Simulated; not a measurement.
**Simulated STM of Au(110)-(2x1)-C, longbridge site**

What would an STM show on Au(110)-(2x1)-C, longbridge site at several biases?

Main program and level: unnamed code; plane-wave DFT, PBE-D3(BJ), built-in PAW, in the first sound run; inputs show where later runs differ.

### 1. The structure

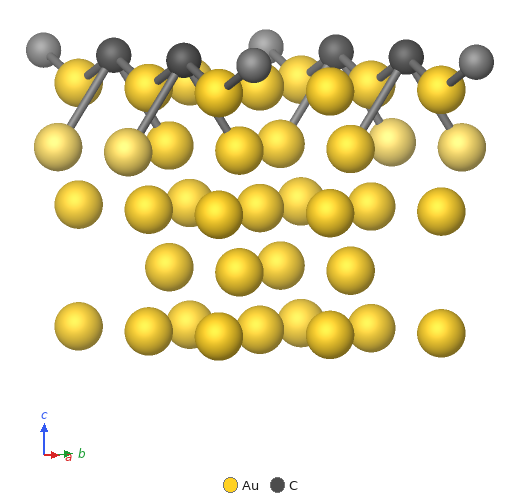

The cell as given, from the side, with the c axis up (gold yellow, carbon dark grey). 2×1×1 cells are drawn. Some periodic images of atoms are drawn too.

The cell holds 11 atoms: 10 Au and 1 C. Cell: a = 4.080 Å, b = 5.770 Å, c = 23.486 Å, α = 90.0°, β = 90.0°, γ = 90.0°. Vacuum lies along c.

### 2. Relaxation

The structure is relaxed first, because levels and dipoles at a surface follow the positions of the outer atoms.

input.yaml

```yaml
crystal:
  lattice:
    - [4.08, 0.0, 0.0]
    - [0.0, 5.7699913345, 0.0]
    - [0.0, 0.0, 23.4859354664]
  atoms:
    - { symbol: Au, position: [0.0, 0.0, 0.3619187327] }
    - { symbol: Au, position: [0.0, 0.5, 0.3619187327] }
    - { symbol: Au, position: [0.5, 0.25, 0.4233383783] }
    - { symbol: Au, position: [0.5, 0.75, 0.4233383783] }
    - { symbol: Au, position: [0.0, 0.0, 0.4847580239] }
    - { symbol: Au, position: [0.0, 0.5, 0.4847580239] }
    - { symbol: Au, position: [0.5, 0.25, 0.5461776696] }
    - { symbol: Au, position: [0.5, 0.75, 0.5461776696] }
    - { symbol: Au, position: [0.0, 0.0, 0.6075973152] }
    - { symbol: Au, position: [0.0, 0.5, 0.6075973152] }
    - { symbol: C, position: [0.5, 0.0, 0.6380812673] }
kpoints:
  mp_grid: { grid: [7, 5, 1] }
hamiltonian:
  xc: pbe
  dispersion: d3bj
scf:
  occupations: { method: fermi_dirac, width: 0.1 }
  convergence: { dr2_threshold: 1.0e-08 }
efield:
  axis: 3
  dipole_correction: true
  ramp_position: 0.97
  ramp_width: 0.06
relax:
  f_tol: 0.015
  max_steps: 90
  constraints: [{ sites: [0, 1, 2, 3] }]
output:
  write_potential: true
  write_density: true
  volumetric_format: npy
```

Launch:

```console
dft run input.yaml --threads 4 --pin off --max-ram 6144MiB --backend cpu --events-out ev --progress --plain --runs-dir out
```

Numbers of over 12 decimals in the logs are rounded to 6 here.

The log of the run:

```text
Engine: dft, aarch64-unknown-linux-gnu
Pseudopotentials: kind: paw
Pseudopotential: Au, paw, valence charge 19, recommended cutoff 420 eV (normal), Au.paw
Pseudopotential: C, paw, valence charge 4, recommended cutoff 420 eV (normal), C.paw
Functional definition: PBE
  parameter kappa = 0.804
  parameter beta = 0.066725
  exchange = pbe_x(kappa = kappa, mu = beta*pi^2/3)
  correlation = pbe_c(beta = beta)
Crystal: 11 atoms, lattice volume = 552.896 Å³
Basis set: ecut = 420 eV, 10841 PW (Γ), exchange–correlation on 60×80×320 points (8 copies of the dense FFT grid, shifted against one another)
Bands: 117, of which v1, the nominal top of the filled ones, is band 97 counted from 1 (96 counted from 0)
Symmetry: 4 space group operations
Space group: Pmm2 (ITA 25), of the structure as read, at distance tolerance 8.2e-5 Å
k-points: 12 of 35
Non-local potential: Au, projectors of the file, l = 0: 3, l = 1: 2, l = 2: 2, l = 3: 1
Non-local potential: C, projectors of the file, l = 0: 2, l = 1: 2, l = 2: 1
PAW form: soft (Blöchl's): semilocal exchange-correlation on the pseudo side does not see the compensation charge
PAW one-centre angular grid: Au, 590 points (default); XC on 64 Gauss nodes
PAW one-centre angular grid: C, 110 points (default); XC on 64 Gauss nodes
Initial density: superposition of atomic densities (neutral atoms: chi_scale 0, normalization atom), corrected by the library's trained network
Initial wavefunctions: pseudopotential atomic-orbital guess
Functional: x = pbe(κ = 0.804, μ = 0.219515), c = pbe(β = 0.066725)
SCF iter   1: F=—  HF=-131742.017522 eV  |F-HF|=—  |Δ(HF+E_count)|=         —  Δρ=2.97e-3  dr2=5.73e-1  ethr=1.77e-3  p=-0.092 e·Å  D=-3.01e-2 V/Å  ΔV_dip=0.71 eV  dr2_dipole=2.14e-1  V_vac-E_F(+/−)=5.23/4.52 eV  ⟨swp⟩=8.2  Hψ=6275  notcnv=0  defer=48
efield: sawtooth ramp at fractional position 0.9700 (set: `efield.ramp_position`, or a place that a band, a saddle search or an elastic batch's reference lends), width 0.0600; the density the first Hamiltonian is built on has a dipole p = -0.092 e·Å; the dipole correction subtracts the counter field D = -3.01e-2 V/Å, which shifts the + side's vacuum level by +0.71 eV against the − side's; the planar-averaged density in the ramp window peaks in size at 7.5e-6 e/Å³
preconditioner: auto → LDOS  [metal: Δε(μ)=0.046 eV  Ē_g=8.497 eV  σ=0.100 eV  W_gap=0.11  n_scr=118 (ndim 8)  ℏωp=16.9 eV  f_vac=0.616  D(μ)=4.73/eV (n_scr^D=18)  β→1.0]
SCF iter   2: F=—  HF=-131741.991620 eV  |F-HF|=—  |Δ(HF+E_count)|=   2.59e-2  Δρ=1.91e-3  dr2=3.82e-2  ethr=2.95e-4  p=-0.039 e·Å  D=-1.27e-2 V/Å  ΔV_dip=0.30 eV  dr2_dipole=1.11e-3  V_vac-E_F(+/−)=5.39/5.09 eV  ⟨swp⟩=2.2  Hψ=2005  notcnv=0  defer=103
SCF iter   3: F=—  HF=-131741.986472 eV  |F-HF|=—  |Δ(HF+E_count)|=   5.15e-3  Δρ=1.02e-3  dr2=1.50e-2  ethr=1.97e-5  p=-0.050 e·Å  D=-1.63e-2 V/Å  ΔV_dip=0.38 eV  dr2_dipole=1.85e-3  V_vac-E_F(+/−)=5.38/4.99 eV  ⟨swp⟩=2.5  Hψ=2293  notcnv=0  defer=103
SCF iter   4: F=—  HF=-131741.983603 eV  |F-HF|=—  |Δ(HF+E_count)|=   2.87e-3  Δρ=1.71e-4  dr2=1.04e-3  ethr=7.76e-6  p=-0.045 e·Å  D=-1.48e-2 V/Å  ΔV_dip=0.35 eV  dr2_dipole=3.28e-4  V_vac-E_F(+/−)=5.39/5.04 eV  ⟨swp⟩=2.0  Hψ=1936  notcnv=0  defer=103
SCF iter   5: F=—  HF=-131741.983517 eV  |F-HF|=—  |Δ(HF+E_count)|=   8.60e-5  Δρ=4.98e-5  dr2=6.18e-5  ethr=5.36e-7  p=-0.044 e·Å  D=-1.44e-2 V/Å  ΔV_dip=0.34 eV  dr2_dipole=1.40e-5  V_vac-E_F(+/−)=5.39/5.06 eV  ⟨swp⟩=2.2  Hψ=2043  notcnv=0  defer=103
SCF iter   6: F=—  HF=-131741.983502 eV  |F-HF|=—  |Δ(HF+E_count)|=   1.43e-5  Δρ=1.82e-5  dr2=3.02e-6  ethr=3.19e-8  p=-0.044 e·Å  D=-1.43e-2 V/Å  ΔV_dip=0.33 eV  dr2_dipole=4.36e-8  V_vac-E_F(+/−)=5.40/5.06 eV  ⟨swp⟩=2.0  Hψ=2050  notcnv=0  defer=103
SCF iter   7: F=—  HF=-131741.983571 eV  |F-HF|=—  |Δ(HF+E_count)|=   6.81e-5  Δρ=7.63e-6  dr2=6.09e-7  ethr=1.56e-9  p=-0.044 e·Å  D=-1.42e-2 V/Å  ΔV_dip=0.33 eV  dr2_dipole=3.66e-8  V_vac-E_F(+/−)=5.40/5.06 eV  ⟨swp⟩=3.3  Hψ=3054  notcnv=0  defer=103
SCF iter   8: F=—  HF=-131741.983571 eV  |F-HF|=—  |Δ(HF+E_count)|=   3.54e-7  Δρ=2.41e-6  dr2=3.68e-8  ethr=3.14e-10  p=-0.043 e·Å  D=-1.42e-2 V/Å  ΔV_dip=0.33 eV  dr2_dipole=3.44e-10  V_vac-E_F(+/−)=5.40/5.06 eV  ⟨swp⟩=2.2  Hψ=2145  notcnv=0  defer=103
SCF iter   9: F=-131741.983571 eV  HF=-131741.983571 eV  |F-HF|=4.32e-8  |Δ(HF+E_count)|=   1.71e-7  Δρ=8.94e-7  dr2=5.95e-9  ethr=5.15e-12  p=-0.043 e·Å  D=-1.42e-2 V/Å  ΔV_dip=0.33 eV  dr2_dipole=1.35e-10  V_vac-E_F(+/−)=5.40/5.06 eV  ⟨swp⟩=10.3  Hψ=9810  notcnv=0
SCF 1 converged in 9 iterations: F = -131741.983571 eV  dr2 = 5.95e-9
  greatest PAW one-centre occupation: 1.000 electrons in one spin orbital (limit 2), on the Au atom at site 8 (counted from 0), in its partial waves of l = 0
relax step   1: F+E_penalty+E_count = -131741.98357110 eV  Δ(F+E_penalty+E_count) = +0.000e0 eV  max|allowed force component| = 1.964e0 eV/Å  Δτ_max = 0.0000 Å  (9 SCF iters, accepted)
Initial density: handed on by an earlier stage of this run
Initial wavefunctions: those handed on with the density
iter 1 solved again at ethr=1.57e-4 eV; its pass at ethr=3.10e-3 eV (dr2=3.04e-1 eV) is discarded
SCF iter   1: F=—  HF=-131742.620089 eV  |F-HF|=—  |Δ(HF+E_count)|=         —  Δρ=7.95e-3  dr2=3.09e-1  ethr=1.57e-4  p=-0.043 e·Å  D=-1.42e-2 V/Å  ΔV_dip=0.33 eV  dr2_dipole=2.26e-3  V_vac-E_F(+/−)=5.43/5.09 eV  ⟨swp⟩=2.0  Hψ=5436  notcnv=0  defer=102
efield: sawtooth ramp at fractional position 0.9700 (set: `efield.ramp_position`, or a place that a band, a saddle search or an elastic batch's reference lends), width 0.0600; the density the first Hamiltonian is built on has a dipole p = -0.043 e·Å; the dipole correction subtracts the counter field D = -1.42e-2 V/Å, which shifts the + side's vacuum level by +0.33 eV against the − side's; the planar-averaged density in the ramp window peaks in size at 9.7e-6 e/Å³
preconditioner: auto → LDOS  [metal: Δε(μ)=0.075 eV  Ē_g=8.598 eV  σ=0.100 eV  W_gap=0.18  n_scr=118 (ndim 8)  ℏωp=16.9 eV  f_vac=0.615  D(μ)=4.13/eV (n_scr^D=14)  β→1.0]
SCF iter   2: F=—  HF=-131742.598415 eV  |F-HF|=—  |Δ(HF+E_count)|=   2.17e-2  Δρ=4.48e-3  dr2=2.23e-1  ethr=1.57e-4  p=-0.015 e·Å  D=-5.03e-3 V/Å  ΔV_dip=0.12 eV  dr2_dipole=9.48e-3  V_vac-E_F(+/−)=5.14/5.03 eV  ⟨swp⟩=2.8  Hψ=2601  notcnv=0  defer=102
SCF iter   3: F=—  HF=-131742.543450 eV  |F-HF|=—  |Δ(HF+E_count)|=   5.50e-2  Δρ=9.67e-4  dr2=9.87e-3  ethr=1.15e-4  p=-0.036 e·Å  D=-1.17e-2 V/Å  ΔV_dip=0.28 eV  dr2_dipole=1.85e-4  V_vac-E_F(+/−)=5.32/5.04 eV  ⟨swp⟩=2.1  Hψ=2525  notcnv=0  defer=105
[...]
SCF iter   7: F=—  HF=-131743.043117 eV  |F-HF|=—  |Δ(HF+E_count)|=   8.02e-5  Δρ=1.28e-5  dr2=1.30e-6  ethr=6.60e-9  p=-0.037 e·Å  D=-1.20e-2 V/Å  ΔV_dip=0.28 eV  dr2_dipole=7.60e-8  V_vac-E_F(+/−)=5.31/5.03 eV  ⟨swp⟩=2.0  Hψ=2094  notcnv=0  defer=103
SCF iter   8: F=—  HF=-131743.043118 eV  |F-HF|=—  |Δ(HF+E_count)|=   6.72e-7  Δρ=3.61e-6  dr2=7.63e-8  ethr=6.68e-10  p=-0.037 e·Å  D=-1.20e-2 V/Å  ΔV_dip=0.28 eV  dr2_dipole=4.21e-9  V_vac-E_F(+/−)=5.31/5.03 eV  ⟨swp⟩=2.0  Hψ=1990  notcnv=0  defer=103
SCF iter   9: F=-131743.043118 eV  HF=-131743.043118 eV  |F-HF|=4.19e-8  |Δ(HF+E_count)|=   2.79e-7  Δρ=1.03e-6  dr2=7.02e-9  ethr=5.15e-12  p=-0.037 e·Å  D=-1.20e-2 V/Å  ΔV_dip=0.28 eV  dr2_dipole=2.00e-12  V_vac-E_F(+/−)=5.31/5.03 eV  ⟨swp⟩=10.6  Hψ=9994  notcnv=0
SCF 3 converged in 9 iterations: F = -131743.043118 eV  dr2 = 7.02e-9
relax step   3: F+E_penalty+E_count = -131743.04311815 eV  Δ(F+E_penalty+E_count) = -5.017e-1 eV  max|allowed force component| = 6.551e-1 eV/Å  Δτ_max = 0.1943 Å  (9 SCF iters, accepted)
[...]
relax step   4: F+E_penalty+E_count = -131743.12004163 eV  Δ(F+E_penalty+E_count) = -7.692e-2 eV  max|allowed force component| = 1.132e-1 eV/Å  Δτ_max = 0.1098 Å  (9 SCF iters, accepted)
[...]
relax step   5: F+E_penalty+E_count = -131743.12175968 eV  Δ(F+E_penalty+E_count) = -1.718e-3 eV  max|allowed force component| = 6.138e-2 eV/Å  Δτ_max = 0.0124 Å  (7 SCF iters, accepted)
SCF iter   1: F=—  HF=-131743.122499 eV  |F-HF|=—  |Δ(HF+E_count)|=         —  Δρ=3.69e-4  dr2=5.29e-4  ethr=3.91e-6  p=-0.037 e·Å  D=-1.20e-2 V/Å  ΔV_dip=0.28 eV  dr2_dipole=5.06e-6  V_vac-E_F(+/−)=5.31/5.03 eV  ⟨swp⟩=2.7  Hψ=2547  notcnv=0  defer=102
efield: sawtooth ramp at fractional position 0.9700 (set: `efield.ramp_position`, or a place that a band, a saddle search or an elastic batch's reference lends), width 0.0600; the density the first Hamiltonian is built on has a dipole p = -0.037 e·Å; the dipole correction subtracts the counter field D = -1.20e-2 V/Å, which shifts the + side's vacuum level by +0.28 eV against the − side's; the planar-averaged density in the ramp window peaks in size at 1.2e-5 e/Å³
preconditioner: auto → LDOS  [metal: Δε(μ)=0.042 eV  Ē_g=8.635 eV  σ=0.100 eV  W_gap=0.10  n_scr=118 (ndim 8)  ℏωp=16.9 eV  f_vac=0.612  D(μ)=4.72/eV (n_scr^D=18)  β→1.0]
SCF iter   2: F=—  HF=-131743.122399 eV  |F-HF|=—  |Δ(HF+E_count)|=   1.00e-4  Δρ=1.33e-4  dr2=1.60e-4  ethr=2.73e-7  p=-0.037 e·Å  D=-1.21e-2 V/Å  ΔV_dip=0.28 eV  dr2_dipole=2.74e-6  V_vac-E_F(+/−)=5.31/5.03 eV  ⟨swp⟩=2.6  Hψ=2757  notcnv=0  defer=102
SCF iter   3: F=—  HF=-131743.122369 eV  |F-HF|=—  |Δ(HF+E_count)|=   2.98e-5  Δρ=5.22e-5  dr2=2.29e-5  ethr=8.25e-8  p=-0.037 e·Å  D=-1.21e-2 V/Å  ΔV_dip=0.29 eV  dr2_dipole=3.88e-7  V_vac-E_F(+/−)=5.31/5.03 eV  ⟨swp⟩=2.0  Hψ=2345  notcnv=0  defer=102
SCF iter   4: F=—  HF=-131743.122378 eV  |F-HF|=—  |Δ(HF+E_count)|=   9.05e-6  Δρ=1.53e-5  dr2=1.98e-6  ethr=1.18e-8  p=-0.037 e·Å  D=-1.21e-2 V/Å  ΔV_dip=0.28 eV  dr2_dipole=6.71e-8  V_vac-E_F(+/−)=5.31/5.03 eV  ⟨swp⟩=3.0  Hψ=2555  notcnv=0  defer=102
SCF iter   5: F=—  HF=-131743.122449 eV  |F-HF|=—  |Δ(HF+E_count)|=   7.10e-5  Δρ=5.52e-6  dr2=3.34e-7  ethr=1.02e-9  p=-0.037 e·Å  D=-1.21e-2 V/Å  ΔV_dip=0.28 eV  dr2_dipole=4.72e-8  V_vac-E_F(+/−)=5.31/5.03 eV  ⟨swp⟩=2.0  Hψ=2126  notcnv=0  defer=102
SCF iter   6: F=—  HF=-131743.122450 eV  |F-HF|=—  |Δ(HF+E_count)|=   3.67e-7  Δρ=1.42e-6  dr2=2.78e-8  ethr=1.72e-10  p=-0.037 e·Å  D=-1.21e-2 V/Å  ΔV_dip=0.28 eV  dr2_dipole=6.61e-9  V_vac-E_F(+/−)=5.31/5.03 eV  ⟨swp⟩=2.0  Hψ=1997  notcnv=0  defer=102
SCF iter   7: F=-131743.122450 eV  HF=-131743.122450 eV  |F-HF|=1.05e-8  |Δ(HF+E_count)|=   6.31e-8  Δρ=4.94e-7  dr2=3.21e-9  ethr=5.15e-12  p=-0.037 e·Å  D=-1.21e-2 V/Å  ΔV_dip=0.28 eV  dr2_dipole=6.23e-10  V_vac-E_F(+/−)=5.31/5.03 eV  ⟨swp⟩=9.9  Hψ=9599  notcnv=0
SCF 6 converged in 7 iterations: F = -131743.122450 eV  dr2 = 3.21e-9
relax step   6: F+E_penalty+E_count = -131743.12244960 eV  Δ(F+E_penalty+E_count) = -6.899e-4 eV  max|allowed force component| = 2.217e-3 eV/Å  Δτ_max = 0.0093 Å  (7 SCF iters, accepted)
NSCF: frozen V_eff on 12 k-points
the band table was solved once a step of the walk had ended and its energy, with any forces and stress, was formed, with the checks that follow a solve (7840 applications of the Hamiltonian). They found nothing against the state; the energy, forces and stress were not computed again (output.eigenvalues in the input reference)
SCF converged after 7 iterations
Free energy (F): -131743.122450 eV
Harris-Foulkes:  -131743.122450 eV  (|F-HF|=1.05e-8)
Internal energy: -131742.972712 eV  (E = F + TS)
E sigma→0 (E₀):  -131743.047581 eV
Entropy (-TS):   -0.149737 eV (-13.612 meV/atom)
Fermi energy:    2.952279 eV
Dipole field:    D = -0.012108 V/Å  (p = -0.036996 e·Å, saw-weighted, corrected)
Work function:   Φ+ = 5.3142 eV   Φ− = 5.0299 eV
Levels:          The Fermi level and band energies are counted from a zero that moves with the ramp; work functions are not
--- Per-component energies (eV) ---
  E_band       = -5393.595684
  E_kinetic    = 6123.407865
  E_local      = -277505.640853  (includes V_loc(G=0)·N_el)
  E_nonlocal   = 768.557289
  E_hartree    = 135821.624685
  E_xc         = -2320.353086
  E_vxc        = -2800.851609  (∫ρ·V_xc dr)
  E_paw        = -97165.332380  (= ΣΔE_a)
  E_vpaw       = -3621.880739  (= ΣTr[D̂ρ^β])
  E_aug_tail   = 0.014431  (compensation charges beyond the density's cutoff)
  E_efield     = 0.000224  (sawtooth field / dipole correction)
  E_vefield    = -0.456636  (∫n·V_field dr)
  E_ewald      = 102539.378693
  E_disp       = -4.629581  (pairwise vdW)
  E_smearing   = -0.149737  (= −TS)
  E_closure    = -0.000000  (closes the sum)
  Σ components = -131743.122450   (vs F -131743.122450, Δ=0.00e0)
--- Forces (eV/Å), atoms counted from 1 ---
  atom   1  Au     0.00000000     0.00000000     0.23834074
  atom   2  Au     0.00000000     0.00000000     0.19419979
  atom   3  Au     0.00000000    -0.05007495    -0.21669633
  atom   4  Au     0.00000000     0.05007495    -0.21669633
  atom   5  Au     0.00000000     0.00000000     0.00001355
  atom   6  Au     0.00000000     0.00000000     0.00196767
  atom   7  Au     0.00000000    -0.00038299    -0.00097306
  atom   8  Au     0.00000000     0.00038299    -0.00097306
  atom   9  Au     0.00000000     0.00000000    -0.00183831
  atom  10  Au     0.00000000     0.00000000     0.00043331
  atom  11  C      0.00000000     0.00000000     0.00221724
  max |Σ_I F_I| component: 4.78e-6 eV/Å
--- Band table (eV; the first three rows and the last of 12) ---
  k-point 0: bands = [... 93 lower, 1.8840, 1.8919, 1.9744, 2.4882, 3.0291, 3.4078, 4.1274, 4.2384, ... 16 higher]
  k-point 1: bands = [... 93 lower, 1.2470, 1.6020, 1.9887, 2.0815, 2.6965, 3.6758, 4.3127, 5.2678, ... 16 higher]
  k-point 2: bands = [... 93 lower, 1.2226, 1.2779, 1.8618, 2.0605, 2.6963, 4.0330, 4.5615, 5.4110, ... 16 higher]
  k-point 11: bands = [... 93 lower, 1.5876, 1.9490, 2.2699, 2.5263, 3.0961, 3.2596, 3.9175, 4.1357, ... 16 higher]
--- Relaxed structure (6 steps of the walk, 6 accepted, 0 SCFs on fresh bases) ---
  F+E_penalty+E_count = -131743.12244960 eV   max|allowed force component| = 2.217e-3 eV/Å
  atoms:
    - { symbol: Au, position: [0.0, 0.0, 0.361919] }
    - { symbol: Au, position: [0.0, 0.500000, 0.361919] }
    - { symbol: Au, position: [0.5, 0.250000, 0.423338] }
    - { symbol: Au, position: [0.5, 0.750000, 0.423338] }
    - { symbol: Au, position: [0.0, 0.0, 0.488720] }
    - { symbol: Au, position: [0.0, 0.500000, 0.485754] }
    - { symbol: Au, position: [0.5, 0.250652, 0.552900] }
    - { symbol: Au, position: [0.5, 0.749348, 0.552900] }
    - { symbol: Au, position: [0.0, 0.0, 0.628778] }
    - { symbol: Au, position: [0.0, 0.500000, 0.609860] }
    - { symbol: C, position: [0.5, 0.0, 0.623392] }
```

The job ended after 2.2 min (4 threads of Arm Neoverse V1, shared host; peak memory 1.7 GiB).

Relaxation path:

| step | energy less that of the first step (eV) | largest force component (eV/Å) |
| --- | --- | --- |
| 1 | 0.0000 | 1.9641 |
| 2 | -0.5578 | 1.9302 |
| 3 | -1.0595 | 0.6551 |
| 4 | -1.1365 | 0.1132 |
| 5 | -1.1382 | 0.0614 |
| 6 | -1.1389 | 0.0022 |

Forces are held to the 4 operations that the run works with; a distortion that breaks them can't arise in this run.

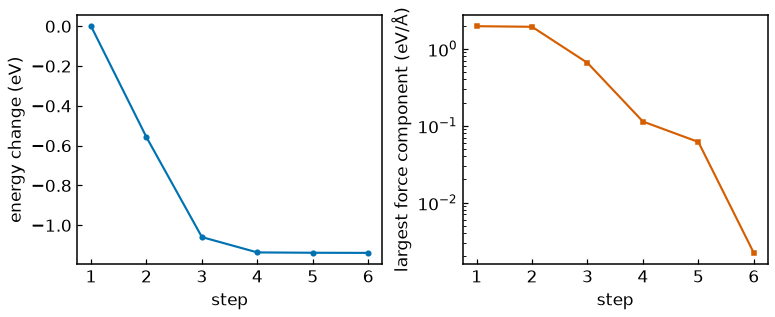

Energy and largest force along the relaxation.

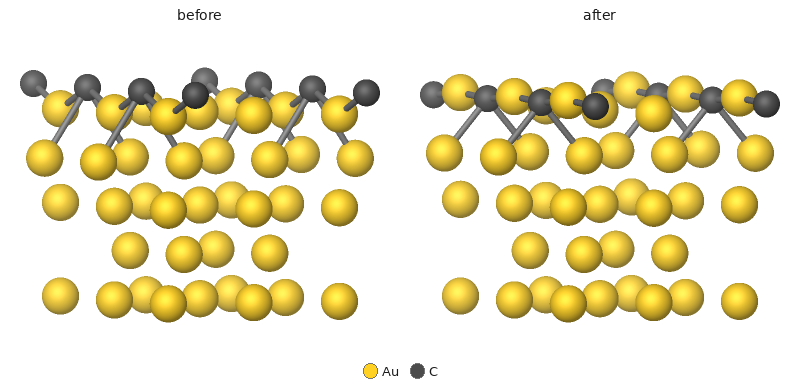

Before and after, at one scale.

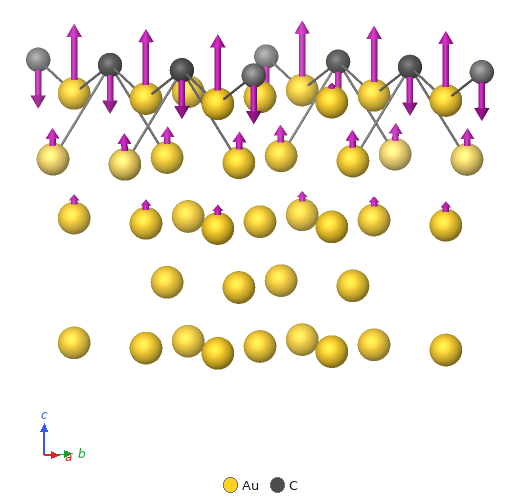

Displacements in the relaxation, exaggerated; the longest in the cell stands for 0.50 Å. 2×1×1 cells are drawn. Some periodic images of atoms are drawn too.

The atoms that moved most (Å):

```
atom     dx      dy      dz  length
 Au9  0.000   0.000   0.497   0.497
 C11  0.000   0.000  -0.345   0.345
 Au8  0.000  -0.004   0.158   0.158
 Au7  0.000   0.004   0.158   0.158
 Au5  0.000   0.000   0.093   0.093
Au10  0.000   0.000   0.053   0.053
 Au6  0.000   0.000   0.023   0.023
```

Final coordinates:

```cif
data_structure
_symmetry_space_group_name_H-M 'P 1'
_symmetry_Int_Tables_number 1
_cell_length_a 4.0800
_cell_length_b 5.7700
_cell_length_c 23.4859
_cell_angle_alpha 90.000
_cell_angle_beta 90.000
_cell_angle_gamma 90.000
_cell_volume 552.90
loop_
_atom_site_label
_atom_site_type_symbol
_atom_site_fract_x
_atom_site_fract_y
_atom_site_fract_z
_atom_site_occupancy
Au1 Au 0.00000 0.00000 0.36192 1
Au2 Au 0.00000 0.50000 0.36192 1
Au3 Au 0.50000 0.25000 0.42334 1
Au4 Au 0.50000 0.75000 0.42334 1
Au5 Au 0.00000 0.00000 0.48872 1
Au6 Au 0.00000 0.50000 0.48575 1
Au7 Au 0.50000 0.25065 0.55290 1
Au8 Au 0.50000 0.74935 0.55290 1
Au9 Au 0.00000 0.00000 0.62878 1
Au10 Au 0.00000 0.50000 0.60986 1
C11 C 0.50000 0.00000 0.62339 1
```

Numbers from this step:

```yaml
energy_at_zero_smearing: -131743.0476 eV
work_function_upper_face: 5.314 eV
work_function_lower_face: 5.030 eV
dipole_along_the_normal: -0.03700 e·Å
step_between_the_vacuum_levels: 0.2844 eV
```

The relaxation took 6 steps and lowered the energy by 1.1 eV; the largest force on the free atoms ends at 0.0022 eV/Å.

The work function of the upper face is 5.31 eV.

(Continued in part 2 of 3.)

[Logs are printed without paths, hosts, clocks, repeated set-up lines and the standing remarks that a program may print on its own settings, such as how far it seeks lower states.]

[Hosts, paths, dates, database ids (printed as entryN), source tags and the programs' standing remarks are cut or masked in the printed files.]
